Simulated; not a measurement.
```cif
data_structure
_symmetry_space_group_name_H-M 'P 1'
_symmetry_Int_Tables_number 1
_cell_length_a 3.9882
_cell_length_b 3.9882
_cell_length_c 7.6259
_cell_angle_alpha 90.000
_cell_angle_beta 90.000
_cell_angle_gamma 90.000
_cell_volume 121.30
loop_
_atom_site_label
_atom_site_type_symbol
_atom_site_fract_x
_atom_site_fract_y
_atom_site_fract_z
_atom_site_occupancy
Tl1 Tl 0.00000 0.00000 0.79406 1
Tl2 Tl 0.00000 0.00000 0.20594 1
Pt1 Pt 0.50000 0.50000 0.16672 1
Pt2 Pt 0.50000 0.50000 0.83328 1
N1 N 0.50000 0.50000 0.42556 1
N2 N 0.50000 0.50000 0.57444 1
```

Space group P4/mmm; a generated structure, not necessarily the stable one; changed on purpose from its base cell (volume × 0.91, shape and atoms relaxed); computed pressure about 6 GPa in this cell.

Level of theory: DFT PBE, scalar-relativistic, plane waves, PAW.

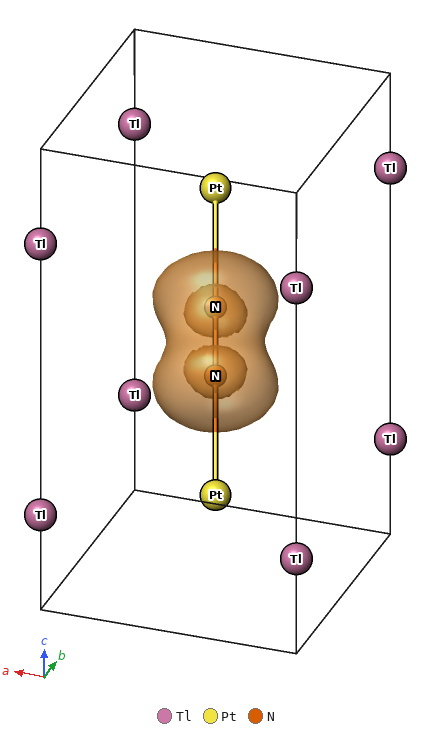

TlPtN. Isosurface of the electron localisation function at 0.65 (orange), seen at an oblique angle. Only the valence region is drawn (cores and ρ < 0.01 e/Å³ removed). Sticks mark near contacts.

Core electrons are frozen (PAW), and the valence fields are smoothed inside the atomic spheres.

> Describe the localisation domains.

At this value the surface marks out one region between bonded N–N atoms, counted in one cell of 6 atoms. Regions shared between cells count once.

Values along some short contacts:
N–N (1.14 Å): the ELF peaks at about 0.85 between the atoms. Pt–N (1.97 Å): the ELF peaks at about 0.90 in the valence shell of N, 0.5 Å from its nucleus, and drops to about 0.15 between the two atoms.

The PBE fixed-volume relaxation behind this (6 atoms in its input) needed 1.9 min of wall time on one thread of Arm Neoverse V1, with a peak memory of 0.49 GiB. The command was `dft run input.yaml --threads 1 --pin off --max-ram 2560MiB --backend cpu --events-out ev --progress --plain --runs-dir out`. The host was shared with other jobs. The program was a development build.
